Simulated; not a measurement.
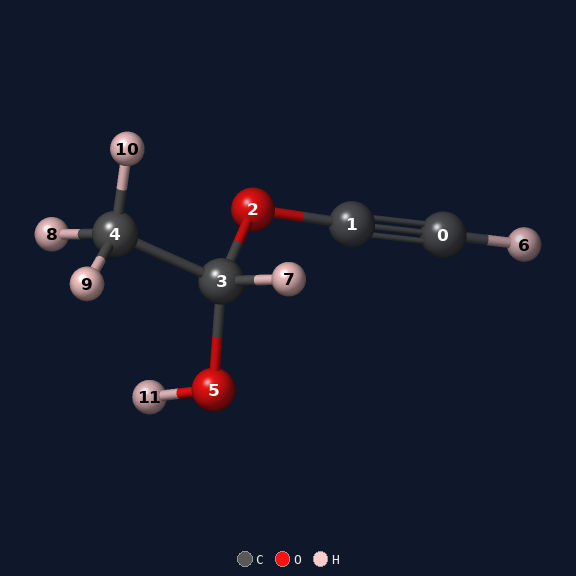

The structure as it stands in the input. Atoms are numbered from 0, in the order of the input.

Input file:

```yaml
crystal:
  periodic: [false, false, false]
  atoms:
    - {symbol: C, position_ang: [-2.596471, 0.628570, 1.317451]}
    - {symbol: C, position_ang: [-1.646355, 0.057278, 0.860593]}
    - {symbol: O, position_ang: [-0.634037, -0.597807, 0.391734]}
    - {symbol: C, position_ang: [0.453803, 0.217190, -0.121351]}
    - {symbol: C, position_ang: [1.598368, -0.733590, -0.339676]}
    - {symbol: O, position_ang: [0.064793, 0.901649, -1.250721]}
    - {symbol: H, position_ang: [-3.443996, 1.132619, 1.712401]}
    - {symbol: H, position_ang: [0.673861, 0.977128, 0.632324]}
    - {symbol: H, position_ang: [1.314246, -1.501464, -1.064453]}
    - {symbol: H, position_ang: [2.458789, -0.183911, -0.721652]}
    - {symbol: H, position_ang: [1.873057, -1.227659, 0.592372]}
    - {symbol: H, position_ang: [-0.039059, 0.274695, -1.974922]}
basis:
  gaussian: {orbitals: "6-31G*"}
hamiltonian: {xc: {name: r2SCAN}, dispersion: rvv10}
md: {timestep: 0.5 fs, n_steps: 30, ensemble: nvt_nose_hoover, temperature: 300, initial_velocities: maxwell_boltzmann, seed: 827}
```

It was started with:

```sh
dft run in.yaml --threads 4 --pin off --events-out ev --progress --plain --max-ram 10444MiB
```

Result (its end):

```
mean field -8330.10562355 eV, -306.1257353170 hartree, gradient 1.1e-5 eV, S^2 0.000000; 1 other end points of the search recorded, 0 dependent functions left out
the calculation of the forces begins
reference -8330.10563044 eV, -306.1257355702 hartree; 23, 23 occupied and 79, 79 virtual orbitals, 1194 factors
md step    30: t =    15.00 fs  T =   143.1 K  F+E_penalty+E_count = -8330.10562355 eV  E_kin = 0.185034 eV  conserved = -8329.92231504 eV  (53 SCF iters)
Total energy: -8330.10563044 eV, -306.1257355702 hartree
Atom 0 at    -2.647218     0.648027     1.245495 Å, force     0.873772    -0.207916    -0.123088 eV/Å
Atom 1 at    -1.627570     0.067477     0.925158 Å, force     0.365866    -0.440115    -0.918850 eV/Å
Atom 2 at    -0.634872    -0.638141     0.390441 Å, force    -0.323430     0.418855     0.772286 eV/Å
Atom 3 at     0.479142     0.209618    -0.103746 Å, force    -0.227326     0.970160     0.970378 eV/Å
Atom 4 at     1.657131    -0.745252    -0.375236 Å, force    -1.417015     0.516263    -0.294468 eV/Å
Atom 5 at     0.023829     0.921672    -1.219746 Å, force     0.543351    -0.631840     0.180014 eV/Å
Atom 6 at    -3.348715     1.352601     1.596529 Å, force    -0.482977     0.143975     0.284008 eV/Å
Atom 7 at     0.674247     0.991123     0.722559 Å, force    -0.092296    -1.086806    -1.296542 eV/Å
Atom 8 at     1.279683    -1.552518    -1.026902 Å, force     0.126941     0.117869     0.030366 eV/Å
Atom 9 at     2.395140    -0.150738    -0.934285 Å, force     0.275021    -0.376646     0.476288 eV/Å
Atom 10 at     1.972601    -1.212046     0.564261 Å, force     0.423079     0.246274    -0.166027 eV/Å
Atom 11 at    -0.093892     0.241167    -1.915180 Å, force    -0.064986     0.329927     0.085636 eV/Å
Dipole moment:     0.452285    -0.100913    -0.209757 e Å
```

Self-consistency was reached.

Run time: the run behind this (12 atoms in its input) needed 2.7 min of wall time on 4 threads (processor not recorded). The program was a development build.
